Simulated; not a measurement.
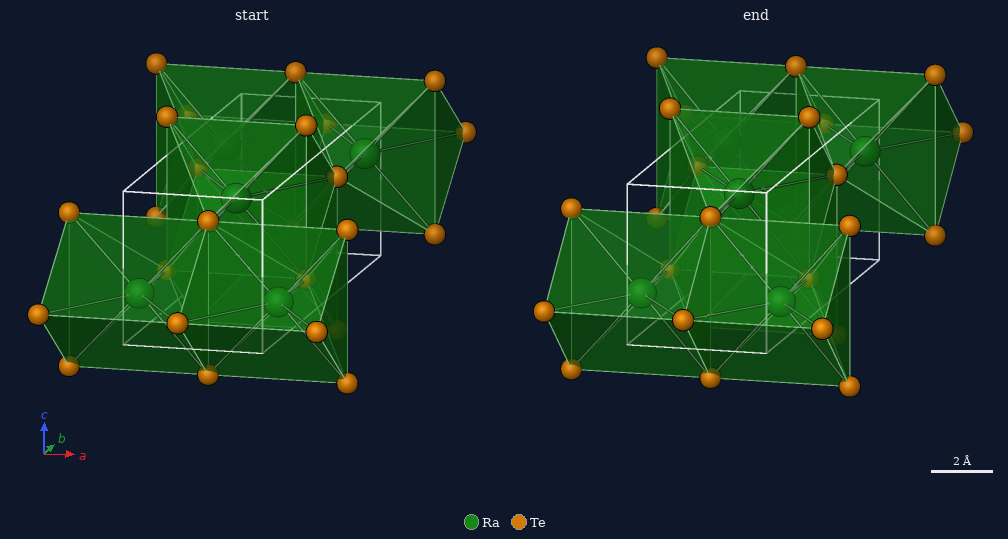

The structure of a crystal of RaTe (built on the CrB type) (coarse preliminary run) before (left) and after (right) a relaxation, at one scale.

A polyhedral model of the conventional cell (2 times the calculation's cell), seen slightly off an axis. Lengths and directions refer to the drawn axes.

Case: volume 46.862 Å^3/atom.

All numbers below come from DFT PBEsol, scalar-relativistic, plane waves, PAW. Settings: plane-wave cutoff 600 eV; k-point mesh 4 × 4 × 4; occupations gaussian; smearing width 0.05 eV; no spin polarisation; cell relaxed at fixed volume; force threshold 0.04 eV/Å; at most 40 steps.

Question: Describe what moved and what it gained.

Answer: After 3 accepted moves (4 points after the start) the energy has fallen by 48.4 meV per cell of the calculation. The largest force component goes from 0.14 to 0.022 eV/Å. Pressure: −0.75 GPa at the start and −2.19 GPa at the end. At 1 point the geometry stayed and the basis and grid were re-selected for the new cell (energy shift of less than 0.05 meV per cell of the calculation at most each time). The largest moves relative to the cell, 0.13 Å, are those of Ra atoms. By element the largest moves are Ra 0.13 Å, Te 0.12 Å. The drawn cell changes at constant volume: a 4.809 → 4.808 Å (0.0 %), b 14.863 → 14.203 Å (−4.4 %), c 5.245 → 5.490 Å (+4.7 %). Among the contacts that change: Ra–Te 4.598 → 4.243 Å, Ra–Te 3.512 → 3.605 Å, Ra–Te 3.558 → 3.649 Å. Among the angles between lasting bonds that change: Ra–Te–Ra 94.9° → 97.6°, Te–Ra–Te 94.9° → 97.6°, Te–Ra–Te 85.0° → 82.4°. The space group stays Cmcm (No. 63).

Timing: a run of the PBEsol fixed-volume relaxation behind this (4 atoms in its input) took 17 s on 4 threads (processor not recorded). Launch command: `dft run input.yaml --threads 4 --pin off --max-ram 4096MiB --backend cpu --events-out ev --progress --plain --runs-dir out`. The program was a development build.
